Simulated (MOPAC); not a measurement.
## Frequency calculation, with input and output: C2H5FOSi (part 1 of 3)

C2H5FOSi, SMILES FC1CO[SiH2]1, computed with PM6-DH+, closed shell, dispersion DH+ (MOPAC 23.2.5).

The geometry was optimised with PM6-DH+.

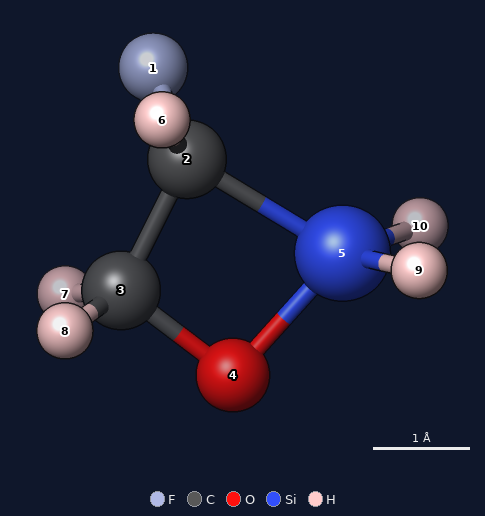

Figure 1. The structure (ball-and-stick view, seen at a tilt; atoms are numbered from 1 in the order of the input). Bond lengths as drawn: C–C 1.56 Å, C–F 1.37 Å, C–H 1.10 to 1.11 Å, C–O 1.47 Å, C–Si 1.91 Å, H–Si 1.45 to 1.46 Å and O–Si 1.72 Å.

Summary:

- outcome: converged
- heat of formation: −97.54 kcal/mol
- basis functions: 30
- zero-point energy: 0.063546 hartree
- wavenumbers, lowest and highest: 154 and 2719 cm⁻¹
- hardware: 1 thread of Intel Xeon (Granite Rapids), 192 GiB of memory available, shared host
- peak memory: 0.071 GiB

Notes:

MOPAC's energies along a path are heats of formation.

Input file (job.mop):
```
PM6-DH+ THERMO(298,398,100) FORCE SINGLET THREADS=1 AUX(PRECISION=6)


F -1.809992 1 -0.335795 1 -0.806850 1
C -0.891696 1 -0.056046 1 0.164482 1
C 0.266532 1 -1.100091 1 0.177451 1
O 1.439676 1 -0.243858 1 -0.058835 1
Si 0.503406 1 1.194815 1 -0.206104 1
H -1.453589 1 -0.007620 1 1.121181 1
H 0.239830 1 -1.846094 1 -0.638046 1
H 0.431119 1 -1.595283 1 1.150365 1
H 0.768893 1 2.146083 1 0.863163 1
H 0.561710 1 1.802754 1 -1.526324 1
```

Launched with:
```bash
mopac job.mop
```

What the program printed:
```
MOPAC v23.2.5
PM6-DH+ CALCULATION RESULTS

 *  PM6-DH+    - CORRECT DISPERSION AND HYDROGEN BOND TERMS USING PM6-DH+
 *  SINGLET    - SPIN STATE DEFINED AS A SINGLET
 *  FORCE      - FORCE CALCULATION SPECIFIED
 *  THREADS=1  - MULTI-THREADING NOT USED
 *  AUX        - OUTPUT AUXILIARY INFORMATION
 *  THERMO     - THERMODYNAMIC QUANTITIES TO BE CALCULATED
PM6-DH+ THERMO(298,398,100) FORCE SINGLET THREADS=1 AUX(PRECISION=6)

   ATOM   CHEMICAL          X               Y               Z
  NUMBER   SYMBOL      (ANGSTROMS)     (ANGSTROMS)     (ANGSTROMS)

     1       F         -1.80999200  *  -0.33579500  *  -0.80685000  *
     2       C         -0.89169600  *  -0.05604600  *   0.16448200  *
     3       C          0.26653200  *  -1.10009100  *   0.17745100  *
     4       O          1.43967600  *  -0.24385800  *  -0.05883500  *
     5      Si          0.50340600  *   1.19481500  *  -0.20610400  *
     6       H         -1.45358900  *  -0.00762000  *   1.12118100  *
     7       H          0.23983000  *  -1.84609400  *  -0.63804600  *
     8       H          0.43111900  *  -1.59528300  *   1.15036500  *
     9       H          0.76889300  *   2.14608300  *   0.86316300  *
    10       H          0.56171000  *   1.80275400  *  -1.52632400  *

          CARTESIAN COORDINATES

    NO.       ATOM           X           Y           Z

     1         F         -1.8100     -0.3358     -0.8069
     2         C         -0.8917     -0.0560      0.1645
     3         C          0.2665     -1.1001      0.1775
     4         O          1.4397     -0.2439     -0.0588
     5        Si          0.5034      1.1948     -0.2061
     6         H         -1.4536     -0.0076      1.1212
     7         H          0.2398     -1.8461     -0.6380
     8         H          0.4311     -1.5953      1.1504
     9         H          0.7689      2.1461      0.8632
    10         H          0.5617      1.8028     -1.5263

 "Third-Generation Hydrogen-Bonding Corrections for Semiempirical QM Methods and Force Fields"

           Empirical Formula: C2 H5 O F Si  =    10 atoms

      MOLECULAR POINT GROUP   :   C1

 SINGLET STATE CALCULATION

      RHF CALCULATION, NO. OF DOUBLY OCCUPIED LEVELS = 15

          *********************************************
          *                                           *
          *                 WARNING                   *
          *                                           *
          *********************************************

          Dispersion parameters missing for Silicon

          *********************************************
          *                                           *
          *              END OF WARNING               *
          *                                           *
          *********************************************

          HEAT OF FORMATION =     -97.540679 KCALS/MOLE

          CARTESIAN COORDINATE DERIVATIVES

   NUMBER  ATOM         X            Y            Z

     1       F     -0.045033     0.001483    -0.003146
     2       C      0.064580    -0.003962     0.008999
     3       C     -0.021966     0.006781    -0.029447
     4       O      0.014656    -0.006362     0.029680
     5      Si     -0.011381     0.007808    -0.010788
     6       H     -0.011554    -0.003739     0.004186
     7       H      0.013825    -0.014345     0.001466
     8       H     -0.007432     0.012750    -0.000913
     9       H      0.010406    -0.005618    -0.000738
    10       H     -0.006097     0.005205     0.000704

 DIPOLE           X         Y         Z       TOTAL
 POINT-CHG.     0.761    -1.773    -0.285     1.950
 HYBRID        -0.273     0.742    -0.494     0.932
 SUM            0.489    -1.031    -0.780     1.382

          GRADIENT NORM =   0.10067

          MOLECULAR WEIGHT =   92.14

          ROTATIONAL CONSTANTS IN CM(-1)

          A =    0.22076559   B =    0.12055069   C =    0.08794376

           PRINCIPAL MOMENTS OF INERTIA IN UNITS OF 10**(-40)*GRAM-CM**2

          A =      126.7985   B =      232.2073   C =      318.3029

          ORIENTATION OF MOLECULE IN FORCE CALCULATION

    NO.       ATOM         X         Y         Z

     1          F      -1.7203   -0.4150   -0.7529
     2          C      -0.3546   -0.4150   -0.7529
     3          C       0.2195    1.0349   -0.7529
     4          O       1.0157    1.0381    0.4846
     5         Si       0.5761   -0.5731    0.9076
     6          H      -0.0421   -1.0139   -1.6343
     7          H      -0.5312    1.8408   -0.6576
     8          H       0.9208    1.2540   -1.5770
     9          H       1.7100   -1.4856    0.8861
    10          H      -0.1992   -0.6691    2.1346

    FIRST DERIVATIVES WILL BE USED IN THE CALCULATION OF SECOND DERIVATIVES

          ESTIMATED TIME TO COMPLETE CALCULATION =        0.23 SECONDS

    FOR POINT-GROUP C1   THERE ARE   1 UNIQUE SYMMETRY FUNCTIONS.

 STEP:   1 TIME =     0.00 SECS, INTEGRAL =      0.00 TIME LEFT: 172800.00
 STEP:   2 TIME =     0.00 SECS, INTEGRAL =      0.01 TIME LEFT: 172799.99
 STEP:   3 TIME =     0.00 SECS, INTEGRAL =      0.01 TIME LEFT: 172799.99
 STEP:   4 TIME =     0.00 SECS, INTEGRAL =      0.02 TIME LEFT: 172799.98
 STEP:   5 TIME =     0.00 SECS, INTEGRAL =      0.02 TIME LEFT: 172799.98
 STEP:   6 TIME =     0.00 SECS, INTEGRAL =      0.02 TIME LEFT: 172799.98
 STEP:   7 TIME =     0.00 SECS, INTEGRAL =      0.03 TIME LEFT: 172799.97
 STEP:   8 TIME =     0.00 SECS, INTEGRAL =      0.03 TIME LEFT: 172799.97
 STEP:   9 TIME =     0.00 SECS, INTEGRAL =      0.03 TIME LEFT: 172799.97
 STEP:  10 TIME =     0.00 SECS, INTEGRAL =      0.04 TIME LEFT: 172799.96
 STEP:  11 TIME =     0.00 SECS, INTEGRAL =      0.04 TIME LEFT: 172799.96
 STEP:  12 TIME =     0.00 SECS, INTEGRAL =      0.04 TIME LEFT: 172799.96
 STEP:  13 TIME =     0.00 SECS, INTEGRAL =      0.05 TIME LEFT: 172799.95
 STEP:  14 TIME =     0.00 SECS, INTEGRAL =      0.05 TIME LEFT: 172799.95
 STEP:  15 TIME =     0.00 SECS, INTEGRAL =      0.05 TIME LEFT: 172799.95
 STEP:  16 TIME =     0.00 SECS, INTEGRAL =      0.05 TIME LEFT: 172799.95
 STEP:  17 TIME =     0.00 SECS, INTEGRAL =      0.06 TIME LEFT: 172799.94
 STEP:  18 TIME =     0.00 SECS, INTEGRAL =      0.06 TIME LEFT: 172799.94
 STEP:  19 TIME =     0.00 SECS, INTEGRAL =      0.07 TIME LEFT: 172799.93
 STEP:  20 TIME =     0.00 SECS, INTEGRAL =      0.07 TIME LEFT: 172799.93
 STEP:  21 TIME =     0.00 SECS, INTEGRAL =      0.07 TIME LEFT: 172799.93
 STEP:  22 TIME =     0.00 SECS, INTEGRAL =      0.07 TIME LEFT: 172799.93
 STEP:  23 TIME =     0.00 SECS, INTEGRAL =      0.08 TIME LEFT: 172799.92
 STEP:  24 TIME =     0.00 SECS, INTEGRAL =      0.08 TIME LEFT: 172799.92
 STEP:  25 TIME =     0.00 SECS, INTEGRAL =      0.08 TIME LEFT: 172799.92
 STEP:  26 TIME =     0.00 SECS, INTEGRAL =      0.09 TIME LEFT: 172799.91
 STEP:  27 TIME =     0.00 SECS, INTEGRAL =      0.09 TIME LEFT: 172799.91
 STEP:  28 TIME =     0.00 SECS, INTEGRAL =      0.09 TIME LEFT: 172799.91
 STEP:  29 TIME =     0.00 SECS, INTEGRAL =      0.10 TIME LEFT: 172799.90
 STEP:  30 TIME =     0.00 SECS, INTEGRAL =      0.10 TIME LEFT: 172799.90

(To convert to Hartree/Bohr^2, multiply by (10^(-21) x N x a0^2)/(4.184 x 627.51) =  0.0642)

           FORCE MATRIX IN MILLIDYNES/ANGSTROM

                  F  1       C  2       C  3       O  4      Si  5       H  6
 ------------------------------------------------------------------------------
     F    1   7.034844
     C    2   5.724797  11.606617
     C    3   0.698635   2.868857  10.760105
     O    4   0.073997   1.098199   3.251032   6.520269
    Si    5   0.477929   2.413669   1.338254   3.758791   9.269673
     H    6   0.766969   3.332165   0.535435   0.042079   0.360698   4.115015
     H    7   0.019160   0.511028   3.352354   0.667865   0.134021   0.035992
     H    8   0.048744   0.499943   3.354023   0.694710   0.128043   0.016874
     H    9   0.037561   0.140533   0.062948   0.166502   2.678500   0.023747
     H   10   0.029043   0.147099   0.059188   0.161602   2.679672   0.020106

                  H  7       H  8       H  9       H 10
 ------------------------------------------------------
     H    7   4.166394
     H    8   0.410151   4.175870
     H    9   0.007789   0.004447   2.651862
     H   10   0.003544   0.009028   0.191473   2.647463

          HEAT OF FORMATION =     -97.540679 KCALS/MOLE

          ZERO POINT ENERGY      39.875 KCAL/MOL

           NORMAL COORDINATE ANALYSIS (Total motion = 1 Angstrom)

   Root No.       1         2         3         4         5         6         7         8

                 1 A       2 A       3 A       4 A       5 A       6 A       7 A       8 A

                 153.8     235.3     380.5     475.8     511.7     557.8     656.3     752.8

   x  F    1   -0.0101    0.0414    0.0418    0.0257    0.0222   -0.0288    0.0166    0.0213
   y  F    1   -0.0422   -0.0380    0.0742   -0.0113    0.0146   -0.0068    0.0026    0.0019
   z  F    1   -0.0478    0.0913    0.0020    0.0092    0.0083   -0.0105   -0.0023    0.0020
   x  C    2   -0.0122    0.0436    0.0401    0.0176    0.0176   -0.0188    0.0040   -0.0004
   y  C    2    0.0220    0.0220   -0.0412    0.0595   -0.0479    0.0187    0.0038   -0.0077
   z  C    2    0.0193   -0.0657   -0.0164    0.0045   -0.0102   -0.0142    0.0830    0.0663
   x  C    3   -0.0499    0.0165   -0.0719   -0.0023   -0.0123    0.0074   -0.0048    0.0130
   y  C    3    0.0383    0.0336   -0.0109    0.0541   -0.0308    0.0058    0.0128    0.0307
   z  C    3    0.0495   -0.0089   -0.0039   -0.0477    0.0263   -0.0048   -0.0036    0.0165
   x  O    4    0.0942    0.0154   -0.0320   -0.0420    0.0033   -0.0284    0.0005   -0.0177
   y  O    4   -0.0314   -0.0110   -0.0187   -0.0241    0.0188   -0.0005    0.0521   -0.0212
   z  O    4   -0.0434   -0.0065   -0.0424   -0.0391    0.0251    0.0169   -0.0168   -0.0090
   x Si    5   -0.0112   -0.0522    0.0144   -0.0063   -0.0143    0.0444   -0.0009   -0.0239
   y Si    5    0.0125    0.0010   -0.0183   -0.0284    0.0149   -0.0131   -0.0242   -0.0146
   z Si    5    0.0175   -0.0234    0.0255    0.0355   -0.0270    0.0004   -0.0200   -0.0416
   x  H    6    0.0532   -0.0147    0.0107    0.0541    0.0055   -0.0468    0.0721    0.0712
   y  H    6    0.0445    0.0867   -0.0357    0.0356   -0.0498    0.0545   -0.0772   -0.0365
   z  H    6    0.0240   -0.1231   -0.0235    0.0309   -0.0104   -0.0476    0.1515    0.1026
   x  H    7   -0.0596    0.0081   -0.1469    0.0181   -0.0624    0.0352   -0.0062    0.0319
   y  H    7    0.0138    0.0220   -0.0839    0.0699   -0.0748    0.0330    0.0145    0.0481
   z  H    7    0.1843    0.0182    0.0745   -0.0534    0.0512   -0.0402   -0.0495   -0.0132
   x  H    8   -0.1451    0.0196   -0.1375    0.0155   -0.0390    0.0465   -0.0252    0.0064
   y  H    8    0.1095    0.0706    0.1060    0.0399    0.0283   -0.0297   -0.0452   -0.0317
   z  H    8   -0.0116    0.0040   -0.0245   -0.0349    0.0216    0.0163   -0.0367   -0.0071
   x  H    9   -0.0694   -0.0702    0.0604   -0.1131   -0.1860   -0.0681   -0.1339    0.1687
   y  H    9   -0.0607   -0.0242    0.0347   -0.1606   -0.1934   -0.1598   -0.1932    0.2206
   z  H    9    0.0726    0.1553    0.1769   -0.1420   -0.1458    0.2675    0.0037    0.1305
   x  H   10   -0.0321   -0.2302   -0.0895    0.1995    0.1448   -0.0766   -0.1956    0.1159
   y  H   10    0.1190    0.0456    0.0085    0.0472    0.2385    0.3098   -0.0985    0.2308
   z  H   10    0.0128   -0.1309   -0.0365    0.1736    0.0889   -0.0503   -0.1480    0.0646

   Root No.       9        10        11        12        13        14        15        16

                 9 A      10 A      11 A      12 A      13 A      14 A      15 A      16 A

                 790.4     898.4     927.4     991.7    1055.0    1067.2    1071.2    1187.8
```

The MOPAC run behind this (10 atoms in its input) took 0.14 s on one thread of Intel Xeon 6975P-C (Granite Rapids). The machine was shared, so the time is rough.
